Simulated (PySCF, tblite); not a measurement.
# C₄H₁₁BO₂Si: geometry, infrared bands and NMR shifts, part 2 of 2

tblite 0.8.0 and PySCF 2.14.0. Atoms count from 0. The steps go on from the part before.

## 3. Harmonic vibrations with GFN2-xTB

Job settings and geometry (Å):

```
{"job": {"kind": "ir", "xc": "GFN2-xTB", "basis": "xTB"}, "charge": 0, "multiplicity": 1}
C      0.102874    -1.455910     1.525655
C      0.134769    -0.452822     0.653927
C     -0.945970     0.588242     0.637006
B     -2.104293     0.147486    -0.386892
O     -2.486513    -1.151079    -0.514951
O     -2.720687     1.081841    -1.135403
Si     1.444420    -0.327177    -0.703378
C      2.492445     1.234428    -0.427460
H      0.845169    -2.236854     1.520960
H     -0.652292    -1.529160     2.296973
H     -0.546492     1.560703     0.354510
H     -1.382382     0.691917     1.634472
H     -1.997895    -1.770896     0.029015
H     -3.403246     0.735805    -1.712316
H      2.294669    -1.525781    -0.648736
H      0.781709    -0.254451    -2.014293
H      1.887746     2.135388    -0.486553
H      2.972530     1.222237     0.547508
H      3.273636     1.315333    -1.177507
```

Standard output:

```text
mode    cm-1     km/mol
  1      22.4      0.51
  2      34.2      1.29
  3      45.6      0.08
  4     109.1      0.99
  5     124.0      0.17
  6     140.5      0.61
  7     253.0      0.35
  8     300.5      7.16
  9     373.1      3.41
 10     387.1     33.18
 11     414.8      3.79
 12     457.9     38.76
 13     515.3     21.17
 14     584.9     31.97
 15     588.1     21.07
 16     629.2    179.11
 17     643.4     91.22
 18     679.9    122.78
 19     696.8     44.46
 20     757.1     95.99
 21     777.6    206.46
 22     787.8     23.56
 23     825.3     83.87
 24     838.0    276.25
 25     857.1      5.92
 26     898.7     39.98
 27     955.1    104.21
 28     975.2    134.95
 29     980.3     48.97
 30    1079.8      6.34
 31    1203.8      7.59
 32    1222.7    186.83
 33    1237.5    228.51
 34    1311.4    424.67
 35    1369.0      8.21
 36    1423.4      1.10
 37    1476.8      3.65
 38    1484.5      0.38
 39    1490.2      0.34
 40    1666.2     10.24
 41    2194.0    483.58
 42    2203.2    190.18
 43    2950.5     41.81
 44    3011.4     24.30
 45    3032.7     33.55
 46    3033.5     22.20
 47    3042.3     20.52
 48    3046.3     72.44
 49    3102.3     43.91
 50    3586.6     24.32
 51    3605.0     15.02
```

Which atoms move in the most intense modes:

| cm⁻¹ | km/mol | atoms |
| --- | --- | --- |
| 629 | 179.1 | H13 61 % |
| 778 | 206.5 | H14 40 %, H15 39 %, Si6 10 % |
| 838 | 276.2 | H18 35 %, H17 15 %, C7 14 % |
| 1223 | 186.8 | B3 30 %, C1 27 % |
| 1238 | 228.5 | B3 36 %, C1 21 % |
| 1311 | 424.7 | B3 65 %, O5 15 % |
| 2194 | 483.6 | H15 48 %, H14 48 % |
| 2203 | 190.2 | H14 49 %, H15 49 % |

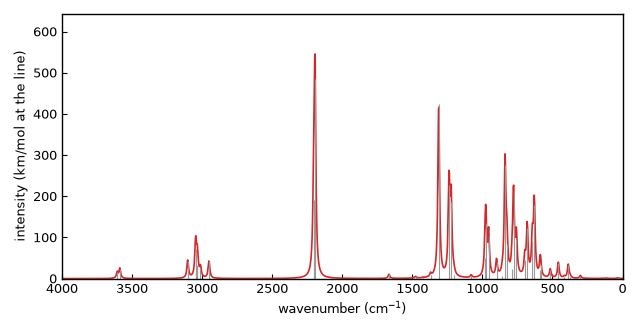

The infrared spectrum from these modes, unscaled. Lines are broadened to a width of 14 cm⁻¹ (Lorentzian).

## 4. Nuclear shieldings: PBE0/pcSseg-1

Same as in step 3 but for these lines:

```diff
@@ -1,2 +1,2 @@
-{"job": {"kind": "ir", "xc": "GFN2-xTB", "basis": "xTB"}, "charge": 0, "multiplicity": 1}
+{"job": {"kind": "nmr", "xc": "PBE0", "basis": "pcSseg-1"}, "charge": 0, "multiplicity": 1}
 C      0.102874    -1.455910     1.525655
```

Method: GIAO PBE0/pcSseg-1 NMR shielding, non-relativistic, gas phase.

Standard output:

```text
coarse grid: 16048 points
cycle   1  E = -623.1578466802  dE =  8.225e-01  |g| = 9.176e-01  |ddm| = 3.779e+00
cycle   2  E = -623.0543824621  dE =  1.035e-01  |g| = 1.203e+00  |ddm| = 1.427e+00
cycle   3  E = -623.3191744102  dE = -2.648e-01  |g| = 9.034e-02  |ddm| = 8.565e-01
cycle   4  E = -623.3206995386  dE = -1.525e-03  |g| = 3.212e-02  |ddm| = 8.798e-02
cycle   5  E = -623.3209476191  dE = -2.481e-04  |g| = 5.654e-03  |ddm| = 3.079e-02
cycle   6  E = -623.3209550091  dE = -7.390e-06  |g| = 1.588e-03  |ddm| = 6.983e-03
final grid: 149480 points
cycle   7  E = -623.3856797356  dE = -4.420e-05  |g| = 1.088e-02  |ddm| = 2.811e-02
cycle   8  E = -623.3856575817  dE =  2.215e-05  |g| = 1.496e-02  |ddm| = 1.997e-02
cycle   9  E = -623.3857060832  dE = -4.850e-05  |g| = 1.609e-03  |ddm| = 1.187e-02
cycle  10  E = -623.3857066649  dE = -5.817e-07  |g| = 3.130e-04  |ddm| = 1.369e-03
cycle  11  E = -623.3857066860  dE = -2.111e-08  |g| = 1.440e-04  |ddm| = 3.701e-04
cycle  12  E = -623.3857066905  dE = -4.543e-09  |g| = 2.790e-05  |ddm| = 1.335e-04
cycle  13  E = -623.3857066907  dE = -1.598e-10  |g| = 7.056e-06  |ddm| = 2.947e-05
converged SCF energy = -623.3857066907

GIAO shielding tensors (ppm)
atom      isotropic    diamagn.    paramagn.     s11        s22        s33       span
  0 C       56.936     254.879    -197.943    -53.608     79.581    144.835    198.443
  1 C       24.774     266.098    -241.324    -92.306    -11.699    178.326    270.632
  2 C      157.029     253.896     -96.868    137.178    153.531    180.376     43.199
  3 B       72.447     195.532    -123.085     57.652     64.154     95.535     37.883
  4 O      203.650     390.210    -186.560     70.720    231.756    308.473    237.753
  5 O      219.875     384.243    -164.368    118.457    256.973    284.195    165.737
  6 Si     390.141     882.987    -492.846    351.777    397.070    421.575     69.798
  7 C      193.370     253.469     -60.098    188.341    193.653    198.117      9.775
  8 H       26.029      32.510      -6.481     23.062     24.618     30.407      7.346
  9 H       25.950      32.753      -6.803     22.080     25.410     30.361      8.280
 10 H       29.602      34.453      -4.851     25.377     30.427     33.001      7.624
 11 H       29.798      32.677      -2.879     26.475     27.989     34.931      8.456
 12 H       26.754      34.384      -7.629     19.384     26.677     34.202     14.818
 13 H       27.490      29.113      -1.624     21.561     22.933     37.974     16.413
 14 H       27.446      31.115      -3.670     23.849     26.240     32.248      8.400
 15 H       27.354      31.289      -3.935     24.000     26.980     31.082      7.081
 16 H       31.227      32.227      -1.000     26.098     30.010     37.572     11.473
 17 H       31.518      30.683       0.835     27.093     29.003     38.457     11.364
 18 H       31.567      28.617       2.951     27.105     27.876     39.721     12.615
```

Run time: 74 s. Hardware: 1 thread of Arm Neoverse N1, shared host; peak memory 0.88 GiB.

Shifts follow as δ = σ(reference) − σ, with reference shieldings (ppm) from runs at the same level and on the same kind of geometry: ¹H TMS 31.72, ¹³C TMS 186.9, ²⁹Si TMS 349.2, ¹⁷O H2O 336.1, ¹¹B BF3·OEt2 100.1. The references are single molecules in the gas phase, so shifts against H2O, NH3, PH3, H3PO4 or CFCl3 are not on the usual liquid scales and can be off by tens of ppm. Atoms listed in one row are averaged.

| atoms | environment | σ (ppm) | δ (ppm) | δ scaled to CDCl3 |
| --- | --- | --- | --- | --- |
| C1 | fully substituted alkene carbon | 24.8 | 162.2 | 156.3 |
| C0 | terminal =CH2 carbon | 56.9 | 130.0 | 125.0 |
| C2 | allylic sp3 CH2 bonded to B | 157.0 | 29.9 | 27.3 |
| C7 | methyl carbon bonded to Si | 193.4 | -6.4 | -8.2 |
| H9 | hydrogen on a terminal =CH2 carbon | 25.95 | 5.77 | 5.54 |
| H8 | hydrogen on a terminal =CH2 carbon | 26.03 | 5.69 | 5.47 |
| H12, H13 | hydrogen on an oxygen bonded to B | 27.12 | 4.60 | – |
| H14, H15 | hydrogen on a silicon bonded to 2 C | 27.40 | 4.32 | – |
| H10, H11 | hydrogen on an allylic sp3 CH2 bonded to B | 29.70 | 2.02 | 2.01 |
| H16, H17, H18 | hydrogen on a methyl carbon bonded to Si | 31.44 | 0.28 | 0.37 |
| B3 | boron bonded to C, 2 O | 72.4 | 27.6 | – |
| O4, O5 | oxygen bonded to B, H | 211.8 | 124.3 | – |
| Si6 | silicon bonded to 2 C, 2 H | 390.1 | -41.0 | – |

The scaled column applies a straight-line fit of computed shieldings to shifts measured in CDCl3 (root-mean-square error 0.16 ppm for H, 1.9 ppm for C).

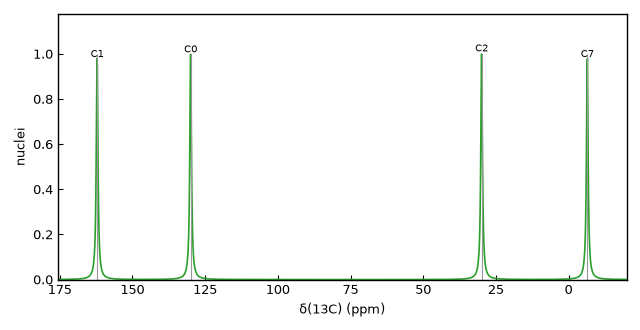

¹³C lines at the computed shifts, without couplings. Lines are broadened to a width of 0.67 ppm (Lorentzian).

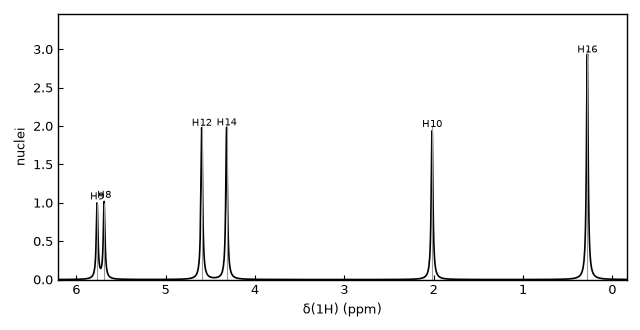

¹H lines at the computed shifts, without couplings. Lines are broadened to a width of 0.02 ppm (Lorentzian).

Charges from the same density, by scheme (e):

| atoms | Mulliken | IAO | Hirshfeld | ESP fit |
| --- | --- | --- | --- | --- |
| C0 | -0.12 | -0.34 | -0.11 | -0.52 |
| C1 | -0.59 | -0.23 | -0.07 | 0.02 |
| C2 | -0.34 | -0.44 | -0.15 | -0.53 |
| B3 | 0.56 | 0.52 | 0.25 | 0.76 |
| O4, O5 | -0.41 | -0.55 | -0.26 | -0.73 |
| Si6 | 0.70 | 0.76 | 0.34 | 0.54 |
| C7 | -0.63 | -0.71 | -0.21 | -0.47 |

Hirshfeld charges:

C0 -0.11; C1 -0.07; C2 -0.15; B3 0.25; O4 -0.27; O5 -0.26; Si6 0.34; C7 -0.21; H8 0.04; H9 0.04; H10 0.04; H11 0.05; H12 0.16; H13 0.18; H14 -0.08; H15 -0.08; H16 0.04; H17 0.04; H18 0.04

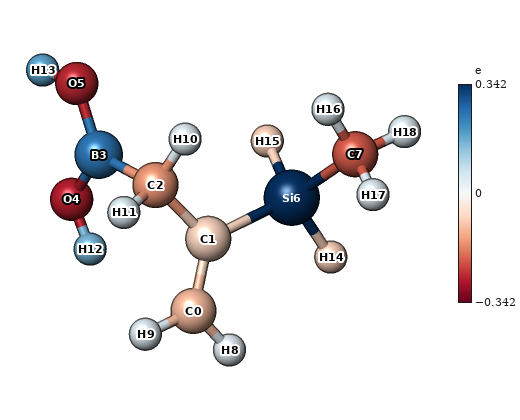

Hirshfeld charges, as colours on the atoms.

Mayer bond orders: C0–C1 1.95, C1–C2 1.04, C2–B3 0.90, B3–O4 1.24, B3–O5 1.26, C1–Si6 0.84, Si6–C7 0.96.

The fields below are evaluated on a grid from the run's orbitals.

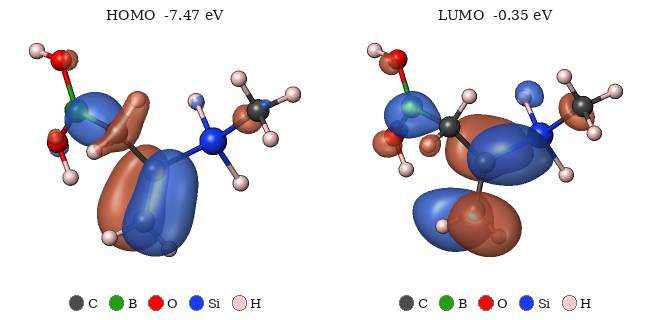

Frontier orbitals at PBE0/pcSseg-1; each surface holds 70 % of the orbital's density, blue and red mark the sign.

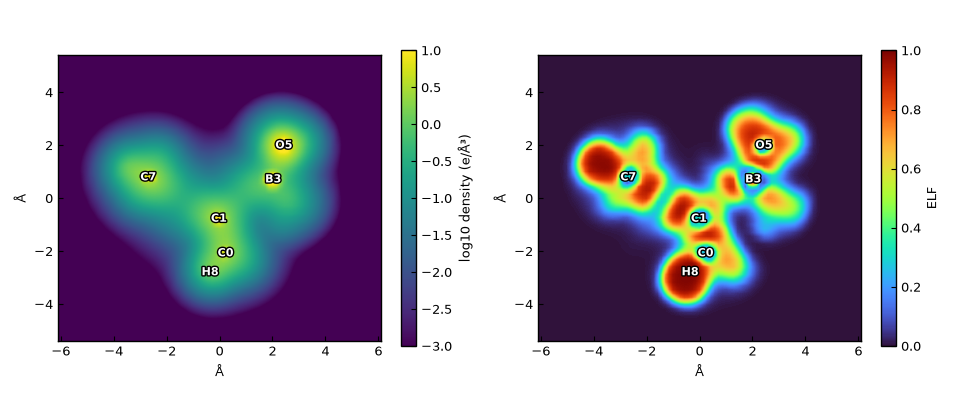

Density (left) and ELF (right) in a plane through or near 6 of the atoms.

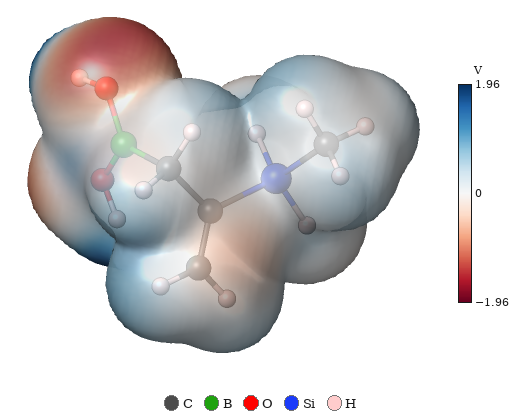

Electrostatic potential on the surface of density 0.002 e/bohr³; red is low, blue high. It runs from -1.29 V near O5 to 1.96 V near H13.

## 5. Summary of results

The summary covers parts 1 to 2.

```
                                                               quantity                                   value
                              strongest single infrared mode (GFN2-xTB)                   2194 cm⁻¹, 484 km/mol
                                           zero-point energy (GFN2-xTB)                           90.7 kcal/mol
                                 ¹³C shifts against TMS (PBE0/pcSseg-1)            162.2, 130.0, 29.9, -6.4 ppm
 ¹H shifts against TMS (PBE0/pcSseg-1, means over atoms taken as alike)  5.77, 5.69, 4.60, 4.32, 2.02, 0.28 ppm
                            ¹¹B shifts against BF3·OEt2 (PBE0/pcSseg-1)                                27.6 ppm
¹⁷O shifts against H2O (PBE0/pcSseg-1, means over atoms taken as alike)                               124.3 ppm
                                ²⁹Si shifts against TMS (PBE0/pcSseg-1)                               -41.0 ppm
                                  surface potential, least and greatest                      -1.29 V and 1.96 V
```

The optimisation took 297 steps and gained 1.955 eV; among the close pairs (by a distance rule), B3–O5 changed most, from 1.483 to 1.347 Å. All 51 modes are real, so the xTB geometry is a minimum. The strongest single mode, at 2194 cm⁻¹, moves mainly H15 and H14. Unscaled tight-binding wavenumbers are off by several per cent, some by more. Its intensities can rank the bands wrongly. C1 (fully substituted alkene carbon) lies farthest downfield among carbon, at 162.2 ppm; the olefinic region. At PBE0/pcSseg-1: The widest tensor belongs to C1: span 271 ppm, with a paramagnetic part of -241 ppm. At PBE0/pcSseg-1, counted by nearest atom on the grid, the HOMO lies on C0 35 %; C1 26 %, the LUMO on C1 30 %; C0 23 %.
